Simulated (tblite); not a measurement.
# Run report: C₄H₆Br₂Sn, saddle-point search

- system: C₄H₆Br₂Sn (Sn(vinyl)2Br2), SMILES C=[CH][Sn]([Br])([Br])[CH]=C
- method: GFN2-xTB saddle search (eigenvector following) and harmonic vibrations, gas phase (tblite 0.8.0)

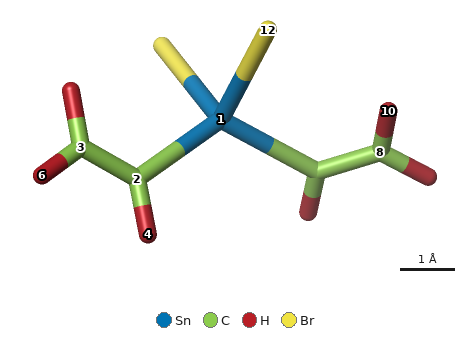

Fig. 1: The starting structure (stick view, seen at a tilt; atoms are numbered from 1 in the order of the input). Sticks mark near contacts. Bond lengths as drawn: Br–Sn 2.53 to 2.54 Å, C–C 1.31 Å, C–H 1.08 Å and C–Sn 2.22 Å.

## Input file
```
{"job": {"xc": "GFN2-xTB", "basis": "xTB", "kind": "saddle"}, "charge": 0, "multiplicity": 1}
Sn    -0.363722    -0.180662    -0.359856
C     -0.729472    -0.319880     1.825264
C     -1.927311    -0.167250     2.338920
H      0.159190    -0.469513     2.417378
H     -2.808585    -0.016631     1.733272
H     -2.091979    -0.185185     3.407632
C      1.658379    -0.388222    -1.255836
C      2.186790     0.594741    -1.947087
H      2.152967    -1.332120    -1.090574
H      1.673980     1.530747    -2.109790
H      3.170265     0.514512    -2.388765
Br    -1.099234     2.146801    -1.016183
Br    -1.981267    -1.727338    -1.554375
```

The first line tells a small driver script what to run in tblite; the rest is the geometry in Å.

Command:
```bash
OMP_NUM_THREADS=1 python <driver script> task.json out
```

## Output
```
step      E/eV     max force
  0    -595.50216   0.0343
  1    -595.50621   0.0981
  2    -595.50458   0.0231
  3    -595.50665   0.0183
  4    -595.50693   0.0821
  5    -595.50764   0.0343
  6    -595.50771   0.0121
  7    -595.50752   0.0252
  8    -595.50720   0.0436
  9    -595.50715   0.0303
 10    -595.50685   0.0701
 11    -595.50715   0.0090
 12    -595.50708   0.0157
 13    -595.50706   0.0199
 14    -595.50708   0.0042
lowest wavenumbers (cm-1): -30.7 33.8 55.7 65.3 68.5 82.8
```

## Trajectory as extended XYZ (Å, eV, eV/Å), 8 of the 12 frames kept, from step=0 to step=14
```
13
Properties=species:S:1:pos:R:3:forces:R:3 step=0 energy=-595.50216
Sn   -0.3637   -0.1807   -0.3599    0.0010   0.0120  -0.0060
C    -0.7295   -0.3199    1.8253    0.0130  -0.0010  -0.0040
C    -1.9273   -0.1673    2.3389   -0.0190  -0.0040   0.0100
H     0.1592   -0.4695    2.4174   -0.0210  -0.0040   0.0090
H    -2.8086   -0.0166    1.7333    0.0030   0.0010   0.0040
H    -2.0920   -0.1852    3.4076    0.0050  -0.0190   0.0040
C     1.6584   -0.3882   -1.2558   -0.0020   0.0180  -0.0090
C     2.1868    0.5947   -1.9471    0.0100   0.0010   0.0010
H     2.1530   -1.3321   -1.0906   -0.0180   0.0050   0.0090
H     1.6740    1.5307   -2.1098    0.0280   0.0140  -0.0140
H     3.1703    0.5145   -2.3888    0.0050  -0.0210  -0.0140
Br   -1.0992    2.1468   -1.0162   -0.0100   0.0130  -0.0090
Br   -1.9813   -1.7273   -1.5544    0.0060  -0.0140   0.0180
13
Properties=species:S:1:pos:R:3:forces:R:3 step=2 energy=-595.50458
Sn   -0.3677   -0.1745   -0.3633   -0.0010   0.0110  -0.0030
C    -0.7296   -0.3194    1.8224    0.0010   0.0030  -0.0060
C    -1.9258   -0.1628    2.3389   -0.0060  -0.0050   0.0090
H     0.1563   -0.4841    2.4136   -0.0010  -0.0040   0.0110
H    -2.8059    0.0023    1.7362   -0.0100   0.0030  -0.0030
H    -2.0889   -0.1921    3.4075    0.0020  -0.0170   0.0080
C     1.6518   -0.3827   -1.2648    0.0030   0.0120  -0.0060
C     2.1975    0.6019   -1.9403    0.0020  -0.0010   0.0010
H     2.1314   -1.3371   -1.1143   -0.0150   0.0100   0.0030
H     1.7030    1.5501   -2.0902    0.0220  -0.0010  -0.0070
H     3.1795    0.5086   -2.3834    0.0020  -0.0150  -0.0100
Br   -1.1234    2.1424   -1.0358   -0.0080   0.0090  -0.0080
Br   -1.9781   -1.7527   -1.5266    0.0100  -0.0060   0.0110
13
Properties=species:S:1:pos:R:3:forces:R:3 step=3 energy=-595.50665
Sn   -0.3706   -0.1617   -0.3629   -0.0050   0.0070  -0.0030
C    -0.7336   -0.3259    1.8222    0.0040   0.0030   0.0070
C    -1.9250   -0.1501    2.3441   -0.0070  -0.0030   0.0010
H     0.1468   -0.5324    2.4095   -0.0120   0.0010  -0.0030
H    -2.8012    0.0569    1.7475    0.0080  -0.0020   0.0080
H    -2.0872   -0.2053    3.4121   -0.0010  -0.0090  -0.0030
C     1.6464   -0.3714   -1.2680    0.0040  -0.0030   0.0000
C     2.2067    0.6082   -1.9386    0.0030   0.0070  -0.0050
H     2.1112   -1.3349   -1.1281   -0.0100   0.0120   0.0010
H     1.7306    1.5672   -2.0802    0.0150  -0.0100  -0.0030
H     3.1848    0.4974   -2.3871   -0.0050  -0.0050  -0.0030
Br   -1.1634    2.1372   -1.0577   -0.0030   0.0010  -0.0030
Br   -1.9454   -1.7853   -1.5128    0.0100   0.0020   0.0070
13
Properties=species:S:1:pos:R:3:forces:R:3 step=6 energy=-595.50771
Sn   -0.3635   -0.1355   -0.3507   -0.0010   0.0010   0.0000
C    -0.7413   -0.3326    1.8304    0.0080   0.0000   0.0000
C    -1.9327   -0.1519    2.3502   -0.0090  -0.0010   0.0080
H     0.1300   -0.5744    2.4173    0.0020   0.0020   0.0000
H    -2.8006    0.0906    1.7557   -0.0020  -0.0020   0.0020
H    -2.1028   -0.2388    3.4150    0.0000  -0.0020  -0.0080
C     1.6522   -0.3535   -1.2559    0.0060   0.0030  -0.0040
C     2.2088    0.6031   -1.9622    0.0000  -0.0020   0.0000
H     2.1173   -1.3127   -1.0907   -0.0020   0.0040   0.0000
H     1.7352    1.5587   -2.1302    0.0040  -0.0060  -0.0010
H     3.1826    0.4741   -2.4154   -0.0060  -0.0010   0.0020
Br   -1.1770    2.1537   -1.0546    0.0000   0.0010   0.0000
Br   -1.9082   -1.7808   -1.5087    0.0010   0.0020   0.0010
13
Properties=species:S:1:pos:R:3:forces:R:3 step=7 energy=-595.50752
Sn   -0.3604   -0.1355   -0.3471    0.0000   0.0000   0.0010
C    -0.7451   -0.3461    1.8317    0.0000   0.0000   0.0140
C    -1.9332   -0.1431    2.3519    0.0010   0.0000  -0.0100
H     0.1195   -0.6170    2.4171   -0.0200   0.0080  -0.0120
H    -2.7947    0.1287    1.7593    0.0200  -0.0080   0.0130
H    -2.1070   -0.2399    3.4152   -0.0020   0.0000  -0.0060
C     1.6580   -0.3468   -1.2480    0.0110   0.0070  -0.0090
C     2.2046    0.6029   -1.9716   -0.0090  -0.0070   0.0080
H     2.1329   -1.2985   -1.0663   -0.0050   0.0120  -0.0030
H     1.7218    1.5511   -2.1560    0.0050  -0.0130   0.0020
H     3.1793    0.4755   -2.4230   -0.0020   0.0000   0.0010
Br   -1.1826    2.1521   -1.0454    0.0010   0.0010   0.0000
Br   -1.8932   -1.7834   -1.5177    0.0000   0.0020   0.0010
13
Properties=species:S:1:pos:R:3:forces:R:3 step=10 energy=-595.50685
Sn   -0.3576   -0.1548   -0.3456    0.0000   0.0000   0.0000
C    -0.7563   -0.3882    1.8285   -0.0390   0.0050   0.0510
C    -1.9254   -0.1032    2.3561    0.0400  -0.0050  -0.0510
H     0.0840   -0.7459    2.4049   -0.0580   0.0230  -0.0290
H    -2.7627    0.2560    1.7731    0.0590  -0.0230   0.0300
H    -2.1068   -0.2155    3.4165   -0.0020   0.0010  -0.0040
C     1.6686   -0.3354   -1.2362   -0.0050  -0.0040   0.0040
C     2.1941    0.6107   -1.9791    0.0050   0.0040  -0.0050
H     2.1654   -1.2709   -1.0342    0.0020  -0.0060   0.0020
H     1.6899    1.5428   -2.1839   -0.0020   0.0050  -0.0020
H     3.1722    0.4967   -2.4265   -0.0010   0.0000   0.0010
Br   -1.2138    2.1248   -1.0267    0.0010  -0.0010  -0.0010
Br   -1.8517   -1.8170   -1.5470    0.0000   0.0010   0.0020
13
Properties=species:S:1:pos:R:3:forces:R:3 step=11 energy=-595.50715
Sn   -0.3593   -0.1485   -0.3468    0.0000   0.0000   0.0000
C    -0.7531   -0.3761    1.8286   -0.0040   0.0010   0.0060
C    -1.9269   -0.1150    2.3551    0.0040  -0.0010  -0.0060
H     0.0937   -0.7098    2.4066   -0.0070   0.0030  -0.0040
H    -2.7707    0.2200    1.7704    0.0070  -0.0040   0.0040
H    -2.1057   -0.2242    3.4162   -0.0010   0.0000  -0.0010
C     1.6652   -0.3383   -1.2389    0.0040   0.0020  -0.0030
C     2.1972    0.6085   -1.9767   -0.0040  -0.0020   0.0030
H     2.1560   -1.2782   -1.0409   -0.0020   0.0050  -0.0010
H     1.6990    1.5450   -2.1775    0.0020  -0.0050   0.0010
H     3.1750    0.4905   -2.4239    0.0000   0.0000   0.0000
Br   -1.2053    2.1331   -1.0344    0.0000   0.0000   0.0000
Br   -1.8650   -1.8070   -1.5379    0.0000   0.0010   0.0010
13
Properties=species:S:1:pos:R:3:forces:R:3 step=14 energy=-595.50708
Sn   -0.3614   -0.1664   -0.3507    0.0000   0.0000   0.0000
C    -0.7589   -0.3975    1.8236   -0.0030   0.0000   0.0030
C    -1.9175   -0.0871    2.3567    0.0030   0.0000  -0.0030
H     0.0720   -0.7790    2.3949   -0.0030   0.0010  -0.0010
H    -2.7452    0.2959    1.7788    0.0030  -0.0010   0.0010
H    -2.0989   -0.2009    3.4169    0.0000   0.0000   0.0000
C     1.6660   -0.3370   -1.2401    0.0000   0.0010   0.0000
C     2.1940    0.6187   -1.9690    0.0000   0.0000   0.0000
H     2.1617   -1.2756   -1.0492    0.0000   0.0000   0.0000
H     1.6911    1.5539   -2.1631    0.0000   0.0000   0.0000
H     3.1733    0.5098   -2.4152    0.0000   0.0000   0.0000
Br   -1.2317    2.1064   -1.0356    0.0000   0.0000   0.0000
Br   -1.8446   -1.8412   -1.5478    0.0000   0.0000   0.0000
```

## Key numbers

- outcome: converged
- total energy: −595.5071 eV
- point group: C1
- hardware: 1 CPU thread, shared host
- wall time: 3.5 s
- peak memory: 0.19 GiB

Hardware used: one thread of Arm Neoverse V2. The machine was shared with other jobs.
